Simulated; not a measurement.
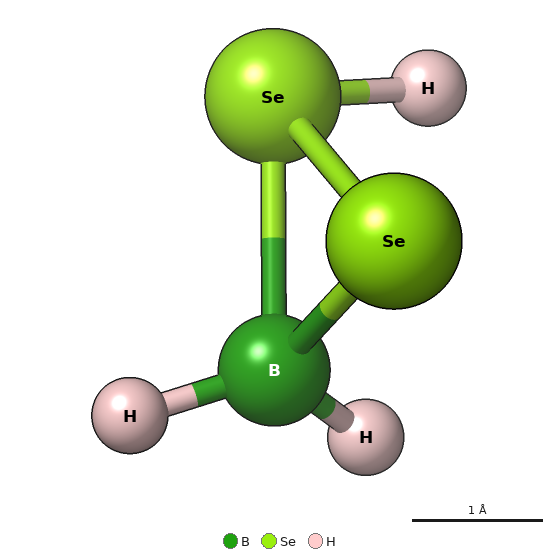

The structure as it stands in the input.

The calculation was set up as follows.

```yaml
crystal:
  periodic: [false, false, false]
  atoms:
    - {symbol: B, position_ang: [-0.355904, 0.212085, -0.679409]}
    - {symbol: Se, position_ang: [-0.219492, -1.741189, -0.104890]}
    - {symbol: Se, position_ang: [0.002868, 0.004075, 1.418866]}
    - {symbol: H, position_ang: [-1.459766, 0.635476, -0.829107]}
    - {symbol: H, position_ang: [0.603051, 0.676394, -1.214070]}
    - {symbol: H, position_ang: [1.471344, 0.149160, 1.362410]}
basis:
  gaussian: {orbitals: "6-31G*"}
hamiltonian: {xc: {name: revPBE}, dispersion: d3bj}
md: {timestep: 1 fs, n_steps: 50, ensemble: nvt_langevin, temperature: 700, initial_velocities: maxwell_boltzmann, friction: 0.01, seed: 15}
```

Command:

```sh
dft run in.yaml --threads 2 --pin off --events-out ev --progress --plain --max-ram 4352MiB
```

Output (its end):

```
mean field -131397.78431924 eV, -4828.7795091151 hartree, gradient 2.4e-5 eV, S^2 0.000000; 0 other end points of the search recorded, 0 dependent functions left out
the calculation of the forces begins
reference -131397.78435552 eV, -4828.7795104483 hartree; 38, 38 occupied and 53, 53 virtual orbitals, 1017 factors
1017 factors; their error is unknown
mean field -131397.78431924 eV, -4828.7795091151 hartree, gradient 1.8e-5 eV, S^2 0.000000; 1 other end points of the search recorded, 0 dependent functions left out
the calculation of the forces begins
reference -131397.78435552 eV, -4828.7795104483 hartree; 38, 38 occupied and 53, 53 virtual orbitals, 1017 factors
md step    50: t =    50.00 fs  T =   463.6 K  F+E_penalty+E_count = -131398.14958731 eV  E_kin = 0.359525 eV  (47 SCF iters, 3 dispersion substeps)
Total energy: -131398.14962359 eV, -4828.7929338023 hartree
Atom 0 at    -0.341257    -0.021003    -0.720763 Å, force    -0.359884     0.466632    -1.316210 eV/Å
Atom 1 at    -0.195212    -1.882610     0.027139 Å, force    -0.333810    -0.369844     1.013558 eV/Å
Atom 2 at    -0.015214     0.149602     1.371355 Å, force     0.466087    -0.600096    -0.302711 eV/Å
Atom 3 at    -1.409331     0.437810    -1.130683 Å, force     0.415249    -0.241669     0.532633 eV/Å
Atom 4 at     0.660984     0.153351    -1.345479 Å, force     0.204138     0.658505    -0.040766 eV/Å
Atom 5 at     1.497037     0.233382     1.268845 Å, force    -0.391779     0.086471     0.113496 eV/Å
Dipole moment:     0.230621     0.222307     0.377162 e Å
```

Self-consistency was reached.

The calculation behind this (6 atoms in its input) took 64 s of wall time on 2 threads of Arm Neoverse V2. The host was shared, and the program was a development build.
